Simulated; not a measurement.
## Stack of 1T-SiSSe under Y2COS MXene, shifted by a third of the diagonal in a perpendicular field

Wanted: the out-of-plane response of the stack of 1T-SiSSe under Y2COS MXene, shifted by a third of the diagonal. A positive field points along +c.

Method: plane-wave DFT, PBE-D3(BJ), built-in PAW, in the first sound run; inputs show where later runs differ.

## 1. The structure

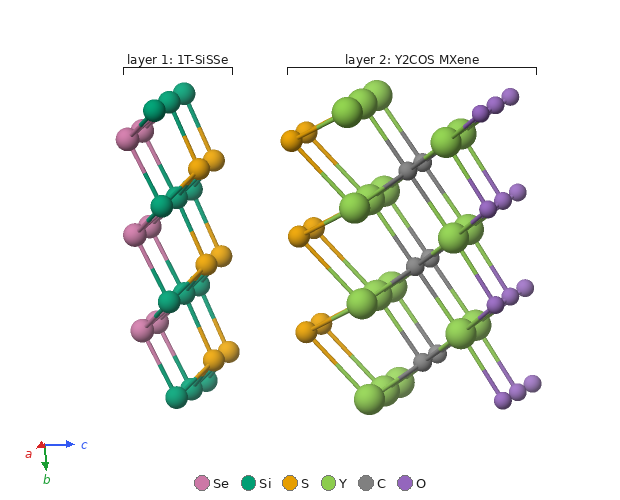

Start, viewed from the side, with the c axis across the page; selenium pink, silicon teal, sulfur orange, yttrium green, carbon grey, oxygen purple. 2×3×1 cells are drawn. Bonds to atoms that aren't drawn are left out. Some periodic images of atoms are drawn too.

The cell holds 8 atoms: 1 Se, 1 Si, 2 S, 2 Y, 1 C and 1 O. Its edges and angles: a = 3.441 Å, b = 3.441 Å, c = 52.621 Å, α = 90.0°, β = 90.0°, γ = 120.0°. Regions: layer 1: 1T-SiSSe, 3 atoms (1 Se, 1 Si and 1 S); layer 2: Y2COS MXene, 5 atoms (1 S, 2 Y, 1 C and 1 O). Vacuum lies along c.

## 2. Relaxation

The starting cell is a guess, so the in-plane lattice and the atoms are relaxed first, with the slab cut off from its images along the normal.

input.yaml reads:

```yaml
crystal:
  lattice:
    - [3.44138, 0.0, 0.0]
    - [-1.72069, 2.9803225041, 0.0]
    - [0.0, 0.0, 52.6208637055]
  atoms:
    - { symbol: Se, position: [0.6666666667, 0.3333333333, 0.3971808619] }
    - { symbol: Si, position: [0.0, 0.0, 0.4167399518] }
    - { symbol: S, position: [0.3333333333, 0.6666666667, 0.433737529] }
    - { symbol: S, position: [0.6666666667, 0.3333333333, 0.490749136] }
    - { symbol: "Y", position: [0.0, 0.0, 0.526736238] }
    - { symbol: C, position: [0.3333333333, 0.6666666667, 0.5528139445] }
    - { symbol: "Y", position: [0.6666666667, 0.3333333333, 0.5788916511] }
    - { symbol: O, position: [0.0, 0.0, 0.6028191381] }
  periodic: [true, true, false]
kpoints:
  mp_grid: { grid: [12, 12, 1] }
hamiltonian:
  xc: pbe
  dispersion: d3bj
scf:
  occupations: { method: fermi_dirac, width: 0.05 }
  convergence: { dr2_threshold: 1.0e-09 }
relax:
  f_tol: 0.004
  max_steps: 90
  cell: {}
output:
  write_potential: true
  write_density: true
  volumetric_format: npy
```

On the command line:

```
> dft run input.yaml --threads 4 --pin off --max-ram 6144MiB --backend cpu --events-out ev --progress --plain --runs-dir out
```

Numbers of over 12 decimals in the logs are rounded to 6 here.

What it wrote:

```text
Warning: relax.cell: scf.convergence.dr2_threshold = 1e-9 eV is looser than the 1.84540844846e-10 eV advised for a relaxation that steers and ends on the stress (1e-10 eV for each atom of the cell: 8, times the square of relax.cell.stress_2d_tol = 0.05 N/m over 20.8 Å (the atoms' height at the walk's start and 5 Å past either face), 2.401e-2 GPa, over a crystal's default 0.05). What an SCF threshold leaves in a stress goes as its square root, and in the free energy as the threshold itself, and one threshold admits the most on a small cell: [figures from the program's tests cut] Set scf.convergence.dr2_threshold to 1.84540844846e-10 eV or tighter. [rest of the remark cut]
Engine: dft, aarch64-unknown-linux-gnu
Pseudopotentials: kind: paw
Pseudopotential: Se, paw, valence charge 16, recommended cutoff 420 eV (normal), Se.paw
Pseudopotential: Si, paw, valence charge 4, recommended cutoff 420 eV (normal), Si.paw
Pseudopotential: S, paw, valence charge 6, recommended cutoff 420 eV (normal), S.paw
Pseudopotential: Y, paw, valence charge 11, recommended cutoff 420 eV (normal), Y.paw
Pseudopotential: C, paw, valence charge 4, recommended cutoff 420 eV (normal), C.paw
Pseudopotential: O, paw, valence charge 6, recommended cutoff 420 eV (normal), O.paw
Functional definition: PBE
  parameter kappa = 0.804
  parameter beta = 0.066725
  exchange = pbe_x(kappa = kappa, mu = beta*pi^2/3)
  correlation = pbe_c(beta = beta)
Crystal: 8 atoms, lattice volume = 539.702 Å³
Basis set: ecut = 420 eV, 10495 PW (Γ), exchange–correlation on 48×48×720 points (8 copies of the dense FFT grid, shifted against one another)
Bands: 40, of which v1, the nominal top of the filled ones, is band 32 counted from 1 (31 counted from 0)
Symmetry: 6 space group operations
Space group: P3m1 (ITA 156), of the structure as read, at distance tolerance 8.1e-5 Å
k-points: 19 of 144 (time reversal used)
Non-local potential: Se, projectors of the file, l = 0: 2, l = 1: 2, l = 2: 3, l = 3: 1
Non-local potential: Si, projectors of the file, l = 0: 2, l = 1: 2, l = 2: 2
Non-local potential: S, projectors of the file, l = 0: 2, l = 1: 2, l = 2: 2
Non-local potential: Y, projectors of the file, l = 0: 3, l = 1: 2, l = 2: 2, l = 3: 1
Non-local potential: C, projectors of the file, l = 0: 2, l = 1: 2, l = 2: 1
Non-local potential: O, projectors of the file, l = 0: 2, l = 1: 2, l = 2: 1
PAW form: soft (Blöchl's): semilocal exchange-correlation on the pseudo side does not see the compensation charge
PAW one-centre angular grid: Se, 590 points (default); XC on 64 Gauss nodes
PAW one-centre angular grid: Si, 110 points (default); XC on 64 Gauss nodes
PAW one-centre angular grid: S, 110 points (default); XC on 64 Gauss nodes
PAW one-centre angular grid: Y, 590 points (default); XC on 64 Gauss nodes
PAW one-centre angular grid: C, 110 points (default); XC on 64 Gauss nodes
PAW one-centre angular grid: O, 110 points (default); XC on 64 Gauss nodes
Initial density: superposition of atomic densities (neutral atoms: chi_scale 0, normalization atom), corrected by the library's trained network
Initial wavefunctions: pseudopotential atomic-orbital guess
Functional: x = pbe(κ = 0.804, μ = 0.219515), c = pbe(β = 0.066725)
SCF iter   1: F=—  HF=-16428.461187 eV  |F-HF|=—  |Δ(HF+E_count)|=         —  Δρ=1.58e-2  dr2=5.20e1  ethr=1.77e-3  ⟨swp⟩=14.7  Hψ=5511  notcnv=0  defer=22
preconditioner: auto → LDOS  [metal: Δε(μ)=0.064 eV  Ē_g=12.896 eV  σ=0.050 eV  W_gap=0.28  n_scr=32 (ndim 8)  ℏωp=11.3 eV  f_vac=0.730  D(μ)=4.00/eV (n_scr^D=18)  β→1.0]
SCF iter   2: F=—  HF=-16432.334146 eV  |F-HF|=—  |Δ(HF+E_count)|=    3.87e0  Δρ=7.95e-2  dr2=4.69e2  ethr=1.77e-3  ⟨swp⟩=4.3  Hψ=1661  notcnv=0  defer=39  recentre
SCF iter   3: F=—  HF=-16428.132649 eV  |F-HF|=—  |Δ(HF+E_count)|=    4.20e0  Δρ=1.12e-2  dr2=2.67e1  ethr=1.77e-3  ⟨swp⟩=3.7  Hψ=1562  notcnv=0  defer=10
SCF iter   4: F=—  HF=-16427.919419 eV  |F-HF|=—  |Δ(HF+E_count)|=   2.13e-1  Δρ=6.18e-3  dr2=9.69e-1  ethr=1.77e-3  ⟨swp⟩=2.3  Hψ=1068  notcnv=0  defer=31
SCF iter   5: F=—  HF=-16427.867052 eV  |F-HF|=—  |Δ(HF+E_count)|=   5.24e-2  Δρ=3.32e-3  dr2=7.89e-1  ethr=1.51e-3  ⟨swp⟩=2.4  Hψ=992  notcnv=0  defer=37
SCF iter   6: F=—  HF=-16427.857512 eV  |F-HF|=—  |Δ(HF+E_count)|=   9.54e-3  Δρ=1.77e-3  dr2=2.79e-1  ethr=1.23e-3  ⟨swp⟩=1.5  Hψ=877  notcnv=0  defer=35
SCF iter   7: F=—  HF=-16427.853220 eV  |F-HF|=—  |Δ(HF+E_count)|=   4.29e-3  Δρ=3.10e-4  dr2=2.10e-2  ethr=4.36e-4  ⟨swp⟩=1.6  Hψ=904  notcnv=0  defer=41
SCF iter   8: F=—  HF=-16427.853810 eV  |F-HF|=—  |Δ(HF+E_count)|=   5.90e-4  Δρ=3.94e-4  dr2=3.89e-3  ethr=3.28e-5  ⟨swp⟩=2.2  Hψ=975  notcnv=0  defer=42
SCF iter   9: F=—  HF=-16427.853613 eV  |F-HF|=—  |Δ(HF+E_count)|=   1.97e-4  Δρ=1.64e-4  dr2=8.73e-4  ethr=6.08e-6  ⟨swp⟩=1.8  Hψ=839  notcnv=0  defer=42
SCF iter  10: F=—  HF=-16427.853592 eV  |F-HF|=—  |Δ(HF+E_count)|=   2.04e-5  Δρ=8.04e-5  dr2=2.22e-4  ethr=1.36e-6  ⟨swp⟩=2.3  Hψ=1004  notcnv=0  defer=42
SCF iter  11: F=—  HF=-16427.853583 eV  |F-HF|=—  |Δ(HF+E_count)|=   9.16e-6  Δρ=2.32e-5  dr2=6.80e-6  ethr=3.47e-7  ⟨swp⟩=2.3  Hψ=974  notcnv=0  defer=42
SCF iter  12: F=—  HF=-16427.853546 eV  |F-HF|=—  |Δ(HF+E_count)|=   3.68e-5  Δρ=7.18e-6  dr2=6.30e-7  ethr=1.06e-8  ⟨swp⟩=2.8  Hψ=1396  notcnv=0  defer=42
SCF iter  13: F=—  HF=-16427.853401 eV  |F-HF|=—  |Δ(HF+E_count)|=   1.45e-4  Δρ=2.33e-6  dr2=1.41e-7  ethr=9.85e-10  ⟨swp⟩=3.2  Hψ=1455  notcnv=0  defer=42
SCF iter  14: F=—  HF=-16427.853401 eV  |F-HF|=—  |Δ(HF+E_count)|=   1.92e-8  Δρ=8.82e-7  dr2=7.17e-9  ethr=2.20e-10  ⟨swp⟩=2.8  Hψ=1215  notcnv=0  defer=42
SCF iter  15: F=—  HF=-16427.853401 eV  |F-HF|=—  |Δ(HF+E_count)|=   1.75e-8  Δρ=3.77e-7  dr2=1.17e-9  ethr=1.12e-11  ⟨swp⟩=3.5  Hψ=1710  notcnv=0  defer=42
SCF iter  16: F=-16427.853401 eV  HF=-16427.853401 eV  |F-HF|=1.48e-9  |Δ(HF+E_count)|=   1.25e-8  Δρ=1.18e-7  dr2=2.62e-10  ethr=1.56e-12  ⟨swp⟩=11.3  Hψ=5731  notcnv=0
SCF 1 converged in 16 iterations: F = -16427.853401 eV  dr2 = 2.62e-10
  greatest PAW one-centre occupation: 1.000 electrons in one spin orbital (limit 2), on the Se atom at site 0 (counted from 0), in its partial waves of l = 2
relax step   1: F+E_penalty+E_count = -16427.85340135 eV  Δ(F+E_penalty+E_count) = +0.000e0 eV  max|allowed force component| = 5.717e0 eV/Å  Δτ_max = 0.0000 Å  P = +21.564 N/m  Ω = 539.702 Å³  fix = [c, alpha, beta]  reactions: c +0.000 N/m  (16 SCF iters, accepted)
Crystal: 8 atoms, lattice volume = 546.408 Å³
[...]
relax step   6: F+E_penalty+E_count = -16431.52223566 eV  Δ(F+E_penalty+E_count) = -2.783e-3 eV  max|allowed force component| = 8.735e-2 eV/Å  Δτ_max = 0.0165 Å  P = +0.171 N/m  Ω = 561.830 Å³  energy of the carried Pulay correction = -4.444e-3 eV  fix = [c, alpha, beta]  reactions: c +0.000 N/m  (11 SCF iters, accepted)
relax step   7: F+E_penalty+E_count = -16431.52270778 eV  Δ(F+E_penalty+E_count) = -4.721e-4 eV  max|allowed force component| = 2.936e-2 eV/Å  Δτ_max = 0.0117 Å  P = -0.026 N/m  Ω = 562.480 Å³  energy of the carried Pulay correction = -4.572e-3 eV  fix = [c, alpha, beta]  reactions: c -0.000 N/m  (10 SCF iters, accepted)
relax step   8: F+E_penalty+E_count = -16431.52282593 eV  Δ(F+E_penalty+E_count) = -1.182e-4 eV  max|allowed force component| = 3.022e-3 eV/Å  Δτ_max = 0.0038 Å  P = -0.011 N/m  Ω = 562.296 Å³  energy of the carried Pulay correction = -4.535e-3 eV  fix = [c, alpha, beta]  reactions: c -0.000 N/m  (10 SCF iters, accepted)
relax step   9: F+E_penalty+E_count = -16431.52851347 eV  Δ(F+E_penalty+E_count) = -5.688e-3 eV  max|allowed force component| = 3.095e-3 eV/Å  Δτ_max = 0.0000 Å  P = +0.086 N/m  Ω = 562.296 Å³  fix = [c, alpha, beta]  reactions: c +0.000 N/m  stress off target by 8.61e-2 N/m on what of the cell is left free  SCF on the basis re-selected at this cell (its energy is not comparable with the rows above)  (8 SCF iters)
relax step  10: F+E_penalty+E_count = -16431.52845194 eV  Δ(F+E_penalty+E_count) = +6.153e-5 eV  max|allowed force component| = 4.374e-3 eV/Å  Δτ_max = 0.0014 Å  P = -0.009 N/m  Ω = 562.717 Å³  energy of the carried Pulay correction = -8.044e-5 eV  fix = [c, alpha, beta]  reactions: c -0.000 N/m  (8 SCF iters, accepted)
relax step  11: F+E_penalty+E_count = -16431.52846344 eV  Δ(F+E_penalty+E_count) = -1.151e-5 eV  max|allowed force component| = 2.607e-4 eV/Å  Δτ_max = 0.0006 Å  P = -0.001 N/m  Ω = 562.669 Å³  energy of the carried Pulay correction = -7.130e-5 eV  fix = [c, alpha, beta]  reactions: c -0.000 N/m  (7 SCF iters, accepted)
iter 1 solved again at ethr=6.53e-7 eV; its pass at ethr=3.10e-3 eV (dr2=4.18e-4 eV) is discarded
SCF iter   1: F=—  HF=-16431.527881 eV  |F-HF|=—  |Δ(HF+E_count)|=         —  Δρ=2.10e-5  dr2=8.18e-8  ethr=6.53e-7  ⟨swp⟩=5.4  Hψ=8266  notcnv=0
eigensolver tolerance schedule: the retry pair's looser diagonalisation over-reported the residual by 5107.29 of it (diagonalisation noise at an unbounded share of the residual, at the tolerance the schedule requests for it); recorded, not acted on — ethr = c·dr2/N_el stays at c = 1.0e-1
SCF iter   2: F=—  HF=-16431.528548 eV  |F-HF|=—  |Δ(HF+E_count)|=   6.67e-4  Δρ=3.35e-6  dr2=2.20e-7  ethr=1.28e-10  ⟨swp⟩=5.6  Hψ=2880  notcnv=0
SCF iter   3: F=—  HF=-16431.528548 eV  |F-HF|=—  |Δ(HF+E_count)|=   2.66e-8  Δρ=1.35e-6  dr2=5.44e-8  ethr=1.28e-10  ⟨swp⟩=3.1  Hψ=1462  notcnv=0
SCF iter   4: F=—  HF=-16431.528548 eV  |F-HF|=—  |Δ(HF+E_count)|=   1.44e-7  Δρ=4.41e-7  dr2=3.24e-9  ethr=8.49e-11  ⟨swp⟩=3.0  Hψ=1224  notcnv=0
SCF iter   5: F=-16431.528548 eV  HF=-16431.528548 eV  |F-HF|=7.23e-8  |Δ(HF+E_count)|=   6.85e-8  Δρ=1.09e-7  dr2=6.02e-11  ethr=1.56e-12  ⟨swp⟩=15.4  Hψ=7069  notcnv=0
SCF 12 converged in 5 iterations: F = -16431.528548 eV  dr2 = 6.02e-11
relax step  12: F+E_penalty+E_count = -16431.52854777 eV  Δ(F+E_penalty+E_count) = -8.433e-5 eV  max|allowed force component| = 2.603e-4 eV/Å  Δτ_max = 0.0000 Å  P = -0.000 N/m  Ω = 562.669 Å³  fix = [c, alpha, beta]  reactions: c -0.000 N/m  stress off target by 1.92e-5 N/m on what of the cell is left free  SCF on the basis re-selected at this cell (its energy is not comparable with the rows above)  (5 SCF iters)
basis re-selected at this cell: Δ(F+E_penalty+E_count) = -8.433e-5 eV, ΔP = +0.001 N/m vs the last step (what re-selecting the basis moved, of the pressure what is left beyond the Pulay correction that the steps carried, after the strain that the cell walked since its last selection, with what the two solves' SCF thresholds leave and, on support functions, any second-order correction that the steps lacked; it is no m [...]
WARN: The output density's exchange-correlation potential varies sharply where the density is thin. Do not read a vacuum level from v_tot or v_xc, or from such a field of the output density. On a cell that repeats whose density bears no net charge and no dipole along the vacuum's axis use v_es (v_loc + v_h of the components); under efield.dipole_correction with no amplitude use v_es + v_field, which holds any externa [...]
SCF converged after 5 iterations
Free energy (F): -16431.528548 eV
Harris-Foulkes:  -16431.528548 eV  (|F-HF|=7.23e-8)
Internal energy: -16431.500419 eV  (E = F + TS)
E sigma→0 (E₀):  -16431.514484 eV
Entropy (-TS):   -0.028128 eV (-3.516 meV/atom)
Fermi energy:    -5.659906 eV
--- Per-component energies (eV) ---
  E_band       = -1434.321207
  E_kinetic    = 1249.503648
  E_local      = -296593.026599  (includes V_loc(G=0)·N_el)
  E_nonlocal   = -340.211215
  E_hartree    = 147532.731925
  E_xc         = -824.787894
  E_vxc        = -875.255909  (∫ρ·V_xc dr)
  E_paw        = -9531.321979  (= ΣΔE_a)
  E_vpaw       = 59.201364  (= ΣTr[D̂ρ^β])
  E_aug_tail   = 0.001856  (compensation charges beyond the density's cutoff)
  E_ewald      = 142077.729433
  E_disp       = -2.119594  (pairwise vdW)
  E_smearing   = -0.028128  (= −TS)
  E_closure    = -0.000000  (closes the sum)
  Σ components = -16431.528548   (vs F -16431.528548, Δ=0.00e0)
--- Forces (eV/Å), atoms counted from 1 ---
  atom   1  Se     0.00000000     0.00000000     0.00013994
  atom   2  Si    -0.00000000     0.00000000     0.00022919
  atom   3  S      0.00000000    -0.00000000    -0.00026011
  atom   4  S      0.00000000    -0.00000000    -0.00015780
  atom   5  Y      0.00000000     0.00000000     0.00010143
  atom   6  C      0.00000000     0.00000000     0.00009269
  atom   7  Y      0.00000000     0.00000000     0.00000408
  atom   8  O      0.00000000    -0.00000000    -0.00014793
  max |Σ_I F_I| component: 1.50e-6 eV/Å
--- 2D stress c σ (N/m, compression-positive) ---
       -0.000019      -0.000000       0.000000
       -0.000000      -0.000019      -0.000000
        0.000000      -0.000000      -0.000000
  P = ½ c Tr σ = -0.0000 N/m
--- Band table (eV; the first three rows and the last of 19) ---
  k-point 0: bands = [... 28 lower, -6.1210, -6.1210, -5.5009, -4.6875, -4.6875, -3.6455, -2.4431, -1.7973, ... 4 higher]
  k-point 1: bands = [... 28 lower, -6.2860, -6.0491, -5.4243, -5.0213, -4.8112, -3.2528, -2.0093, -1.7881, ... 4 higher]
  k-point 2: bands = [... 28 lower, -6.2895, -6.0284, -5.9846, -5.2557, -5.0659, -3.1977, -2.1469, -1.6080, ... 4 higher]
  k-point 18: bands = [... 28 lower, -7.1366, -6.7440, -6.4172, -6.3705, -6.1321, -3.2995, -1.5792, -0.7680, ... 4 higher]
  the weakly bound empty levels are not read free of the cell's end (no_gap_told)
--- Relaxed structure (10 steps of the walk, 10 accepted, 2 SCFs on fresh bases) ---
  F+E_penalty+E_count = -16431.52854777 eV   max|allowed force component| = 2.603e-4 eV/Å   (the final SCF, on the basis selected at the relaxed cell)
  cell:  # Å, volume = 562.6691 Å³
    - [3.513842, 0, 0]
    - [-1.756921, 3.043076, 0]
    - [0, 0, 52.6208637055]
  atoms:
    - { symbol: Se, position: [0.666667, 0.333333, 0.391006] }
    - { symbol: Si, position: [2.00544049407339e-17, -9.251858538489123e-17, 0.418121] }
    - { symbol: S, position: [0.333333, 0.666667, 0.442102] }
    - { symbol: S, position: [0.666667, 0.333333, 0.491433] }
    - { symbol: Y, position: [1.1885335696434981e-17, -9.251858538489048e-17, 0.523950] }
    - { symbol: C, position: [0.333333, 0.666667, 0.550001] }
    - { symbol: Y, position: [0.666667, 0.333333, 0.584451] }
    - { symbol: O, position: [9.08565180777287e-18, -9.251858538489102e-17, 0.598605] }
```

Run time: 2.9 min. Hardware: 4 threads of Arm Neoverse V1, shared host; peak memory 1.1 GiB.

Step by step:

| step | energy less that of the first step (eV) | largest force component (eV/Å) | volume (Å³) |
| --- | --- | --- | --- |
| 1 | 0.0000 | 5.7172 | 539.70 |
| 2 | -2.4945 | 3.3357 | 546.41 |
| 3 | -3.5649 | 1.0035 | 547.26 |
| 4 | -3.6586 | 0.1401 | 555.47 |
| 5 | -3.6661 | 0.1685 | 563.97 |
| 6 | -3.6688 | 0.0873 | 561.83 |
| 7 | -3.6693 | 0.0294 | 562.48 |
| 8 | -3.6694 | 0.0030 | 562.30 |
| 9* | -3.6751 | 0.0031 | 562.30 |
| 10 | -3.6751 | 0.0044 | 562.72 |
| 11 | -3.6751 | 0.0003 | 562.67 |
| 12* | -3.6751 | 0.0003 | 562.67 |

Relaxation steps marked * repeat the geometry before them on a plane-wave basis chosen anew for their cell, so energy and pressure can jump there.

The run keeps the 6 symmetry operations that it works with, so distortions that break them were not tested.

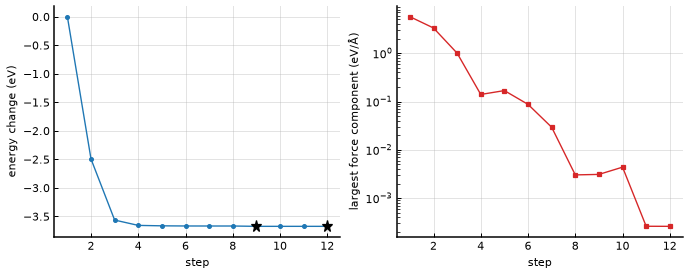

Energy and largest force along the relaxation. Stars mark steps on a basis chosen anew.

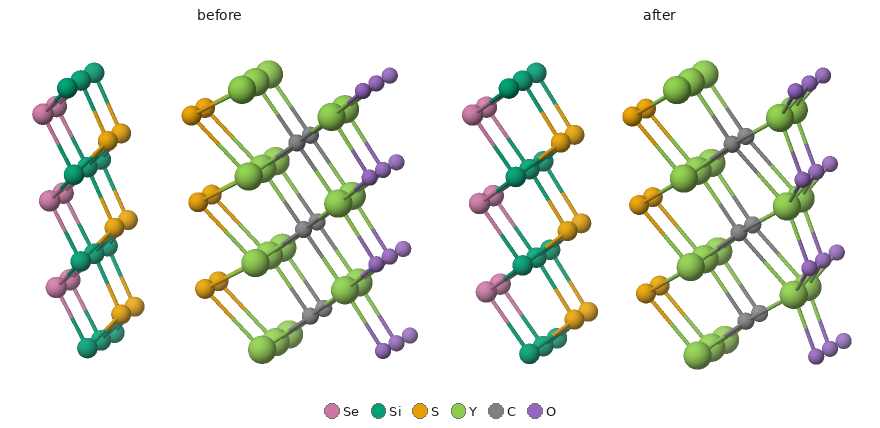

Before and after, at one scale. Bonds to atoms that aren't drawn are left out.

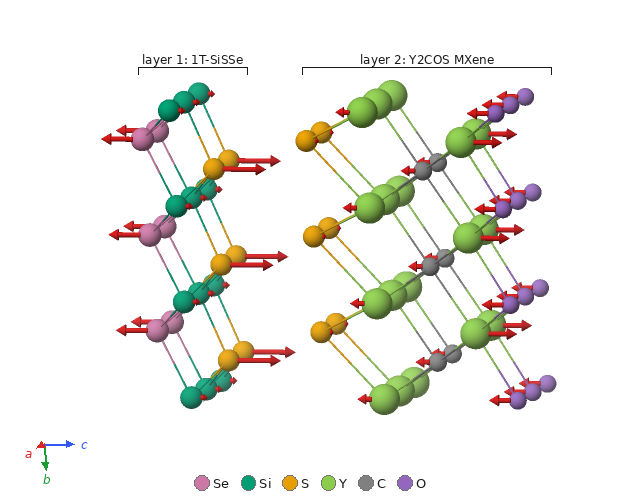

Displacements in the relaxation, exaggerated, measured against the changing cell; the longest in the cell stands for 0.44 Å. Bonds to atoms that aren't drawn are left out. 2×3×1 cells are drawn. Some periodic images of atoms are drawn too.

| cell as run | before | after | change |
| --- | --- | --- | --- |
| a (Å) | 3.441 | 3.514 | +2.1 % |
| b (Å) | 3.441 | 3.514 | +2.1 % |

The atoms that moved most (Å, along periodic axes as changes of fractional coordinates times the final cell, across vacuum about the mean position):

| atom | dx | dy | dz | length |
| --- | --- | --- | --- | --- |
| S3 | 0.000 | 0.000 | 0.440 | 0.440 |
| Se1 | 0.000 | 0.000 | -0.325 | 0.325 |
| Y7 | 0.000 | 0.000 | 0.293 | 0.293 |
| O8 | 0.000 | 0.000 | -0.222 | 0.222 |
| C6 | 0.000 | 0.000 | -0.148 | 0.148 |
| Y5 | 0.000 | 0.000 | -0.147 | 0.147 |
| Si2 | 0.000 | 0.000 | 0.073 | 0.073 |
| S4 | 0.000 | 0.000 | 0.036 | 0.036 |

Final coordinates:

```cif
data_structure
_symmetry_space_group_name_H-M 'P 1'
_symmetry_Int_Tables_number 1
_cell_length_a 3.5138
_cell_length_b 3.5138
_cell_length_c 52.6209
_cell_angle_alpha 90.000
_cell_angle_beta 90.000
_cell_angle_gamma 120.000
_cell_volume 562.67
loop_
_atom_site_label
_atom_site_type_symbol
_atom_site_fract_x
_atom_site_fract_y
_atom_site_fract_z
_atom_site_occupancy
Se1 Se 0.66667 0.33333 0.39101 1
Si2 Si 0.00000 0.00000 0.41812 1
S3 S 0.33333 0.66667 0.44210 1
S4 S 0.66667 0.33333 0.49143 1
Y5 Y 0.00000 0.00000 0.52395 1
C6 C 0.33333 0.66667 0.55000 1
Y7 Y 0.66667 0.33333 0.58445 1
O8 O 0.00000 0.00000 0.59860 1
```

This step gave:

- energy at zero smearing: -16431.5145 eV

The lattice constant a goes from 3.441 to 3.514 Å.

(Part 1 of 3 ends here.)

[Logs are printed without paths, hosts, clocks, repeated set-up lines and the standing remarks that a program may print on its own settings, such as how far it seeks lower states.]

[Hosts, paths, dates, database ids (printed as entryN), source tags and the programs' standing remarks are cut or masked in the printed files.]

[Maps of the electrostatic potential energy from the program leave out the sawtooth potential of an applied field or a dipole correction, so their vacuum need not be flat; planar profiles and work functions include it.]
